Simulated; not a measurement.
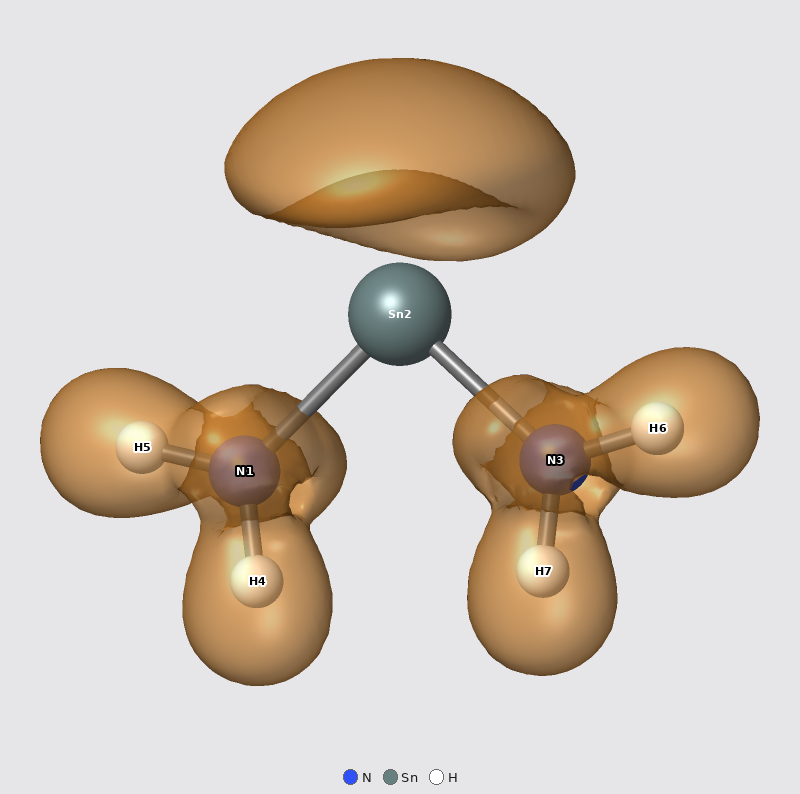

Figure. H4N2Sn. Isosurface of the electron localisation function at 0.75 (orange), seen at a tilt. Core shells and regions of very low density are left out.

Geometry: PBE0-D4/def2-TZVP; core potentials replace the inner electrons of Sn.

These are results of RKS PBE0-D4/def2-TZVPP, not measurements.

```xyz
7

N    -1.3188   -0.1391   -0.6522
Sn    0.3893    0.8781   -1.0058
N     1.3462    0.1426    0.6129
H    -1.4876   -0.7664    0.1192
H    -2.1270   -0.0692   -1.2489
H     2.2926    0.3954    0.8470
H     0.9665   -0.5094    1.2820
```

Question: What do the ELF domains correspond to?

Answer: The ELF exceeds this value in one lobe on Sn, pointing away from the bonds (lone pairs) and two joined regions spread over several atoms (H, N), in which their bonds and any lone pairs are merged.

Values along some short contacts:
Sn–N (2.02 Å): the ELF peaks at about 0.90 in the valence shell of N, 0.6 Å from its nucleus, and drops to about 0.15 between the two atoms. N–H (1.01 Å): the ELF climbs to about 1 towards the hydrogen, as it does in any bond to H: a covalent bond by its length.

The PBE0-D4/def2-TZVPP single point behind this (7 atoms in its input) took 1.3 s of wall time on 4 threads of Arm Neoverse V1. Launch command: `dft run in.yaml --threads 4 --pin off --events-out ev --progress --plain --max-ram 10444MiB`. The host was shared with other jobs. The program was a development build.
